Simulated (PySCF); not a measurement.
**NMR shielding calculation of C₈H₈OS**

The run: NMR shielding calculation of C₈H₈OS. Method and program: GIAO PBE0/pcSseg-1 NMR shielding, non-relativistic, IEF-PCM chloroform (PySCF 2.14.0).

The geometry comes from this level: GFN2-xTB. Figures and captions count atoms from 1; the log counts them from 0 in places.

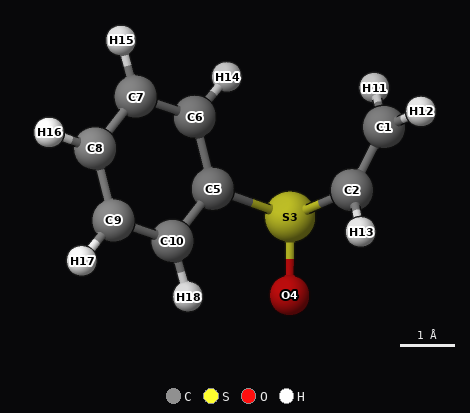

Fig. 1: The input geometry (ball-and-stick view, seen at a tilt; atoms are numbered from 1 in the order of the input). Bond lengths as drawn: C–C 1.32 to 1.39 Å, C–H 1.08 Å, C–S 1.82 to 1.83 Å and O–S 1.46 Å.

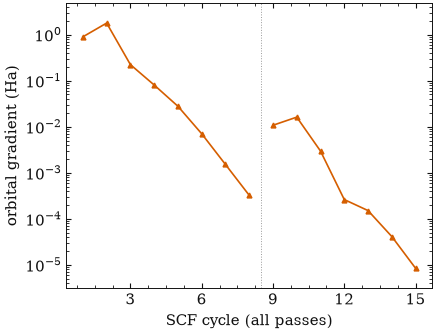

Fig. 2: Convergence of the self-consistent field: orbital gradient against the SCF cycle. The dotted line marks the change from a coarse to the final integration grid. The first 8 cycles use a coarse grid, the final grid takes over at cycle 9, and the field converges after 15 cycles in all.

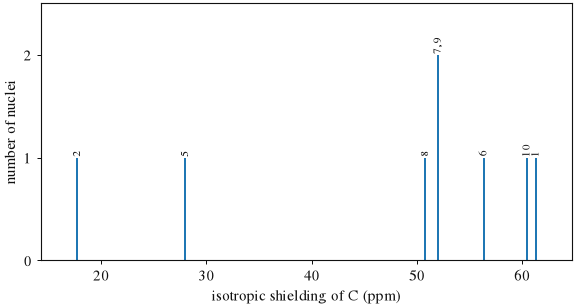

Fig. 3: Isotropic shieldings of the carbon nuclei in this fixed geometry, labelled by atom number; shielding grows to the right, so chemical shift grows to the left. The least shielded is C2 (17.7 ppm), the most shielded C1 (61.3 ppm).

The input and output of the run follow.

Input file:
```
{"job": {"xc": "PBE0", "basis": "pcSseg-1", "solvent": "chloroform", "kind": "nmr", "pop": false}, "charge": 0, "multiplicity": 1}
C     -2.870117     0.520101     0.926116
C     -2.372990     0.079916    -0.209803
S     -1.481034    -1.503528    -0.331654
O     -1.577788    -1.900848    -1.736163
C      0.128148    -0.649981    -0.165066
C      0.570478    -0.251103     1.083357
C      1.795484     0.383353     1.193770
C      2.564809     0.609159     0.062526
C      2.115560     0.197854    -1.181489
C      0.891644    -0.439151    -1.296215
H     -2.756765    -0.035838     1.842127
H     -3.405283     1.453157     0.997213
H     -2.477903     0.583345    -1.158419
H     -0.038576    -0.432561     1.956045
H      2.151949     0.700271     2.162462
H      3.520318     1.104167     0.153474
H      2.717539     0.370578    -2.060992
H      0.515768    -0.782573    -2.248944
```

The first line tells a small driver script what to run in PySCF; the rest is the geometry in Å.

Command:
```bash
OMP_NUM_THREADS=1 python <driver script> task.json out
```

The program's output:
```
coarse grid: 16360 points
cycle   1  E = -782.1213406699  dE =  1.997e+00  |g| = 8.910e-01  |ddm| = 4.419e+00
cycle   2  E = -781.6480845525  dE =  4.733e-01  |g| = 1.772e+00  |ddm| = 3.743e+00
cycle   3  E = -782.2659288325  dE = -6.178e-01  |g| = 2.220e-01  |ddm| = 3.032e+00
cycle   4  E = -782.2768388786  dE = -1.091e-02  |g| = 8.018e-02  |ddm| = 3.527e-01
cycle   5  E = -782.2782799542  dE = -1.441e-03  |g| = 2.770e-02  |ddm| = 1.081e-01
cycle   6  E = -782.2784633956  dE = -1.834e-04  |g| = 7.019e-03  |ddm| = 2.943e-02
cycle   7  E = -782.2784763992  dE = -1.300e-05  |g| = 1.512e-03  |ddm| = 9.008e-03
cycle   8  E = -782.2784769217  dE = -5.225e-07  |g| = 3.238e-04  |ddm| = 2.232e-03
final grid: 155600 points
cycle   9  E = -782.3508550518  dE = -3.188e-05  |g| = 1.073e-02  |ddm| = 5.449e-02
cycle  10  E = -782.3508250543  dE =  3.000e-05  |g| = 1.610e-02  |ddm| = 3.302e-02
cycle  11  E = -782.3508810742  dE = -5.602e-05  |g| = 2.952e-03  |ddm| = 2.235e-02
cycle  12  E = -782.3508828302  dE = -1.756e-06  |g| = 2.618e-04  |ddm| = 3.214e-03
cycle  13  E = -782.3508828420  dE = -1.180e-08  |g| = 1.509e-04  |ddm| = 4.255e-04
cycle  14  E = -782.3508828478  dE = -5.742e-09  |g| = 4.126e-05  |ddm| = 1.821e-04
cycle  15  E = -782.3508828482  dE = -3.988e-10  |g| = 8.461e-06  |ddm| = 4.773e-05
converged SCF energy = -782.3508828482

GIAO shielding tensors (ppm)
atom      isotropic    diamagn.    paramagn.     s11        s22        s33       span
  0 C       61.302     254.628    -193.325    -50.759     60.537    174.129    224.887
  1 C       17.720     260.752    -243.032    -89.463     48.490     94.133    183.596
  2 S      175.347    1053.986    -878.639     43.632    108.853    373.556    329.924
  3 O      309.651     398.314     -88.663    125.595    326.398    476.959    351.364
  4 C       27.992     268.290    -240.298    -48.323      0.611    131.688    180.011
  5 C       56.344     252.343    -195.999    -45.082     34.805    179.308    224.390
  6 C       51.780     254.002    -202.222    -57.817     34.254    178.902    236.718
  7 C       50.793     254.090    -203.297    -58.995     32.409    178.966    237.960
  8 C       52.196     254.162    -201.966    -56.248     33.490    179.345    235.593
  9 C       60.441     250.014    -189.573    -49.200     30.728    199.795    248.996
 10 H       25.587      30.705      -5.119     21.258     25.229     30.274      9.016
 11 H       25.760      28.495      -2.734     23.109     25.041     29.131      6.022
 12 H       24.837      32.046      -7.209     20.992     25.064     28.457      7.465
 13 H       24.025      33.234      -9.209     20.234     23.099     28.741      8.507
 14 H       23.807      30.701      -6.894     20.240     24.325     26.856      6.615
 15 H       23.821      29.710      -5.889     20.371     24.592     26.499      6.128
 16 H       23.629      30.213      -6.584     19.862     24.361     26.665      6.802
 17 H       23.426      33.366      -9.940     19.130     22.166     28.981      9.851
```

Summary:

| quantity | value |
| --- | --- |
| outcome | converged |
| total energy | −782.350883 hartree |
| HOMO | −7.00 eV |
| LUMO | −1.02 eV |
| dipole moment | 4.87 D |
| isotropic shielding, C | 17.7 to 61.3 ppm |
| isotropic shielding, S | 175.3 ppm |
| isotropic shielding, O | 309.7 ppm |
| isotropic shielding, H | 23.4 to 25.8 ppm |
| hardware | 1 CPU thread, shared host |
| wall time | 42 s |
| peak memory | 1.1 GiB |

Hardware used: one thread of Intel Xeon Platinum 8488C. The machine was shared with other jobs.
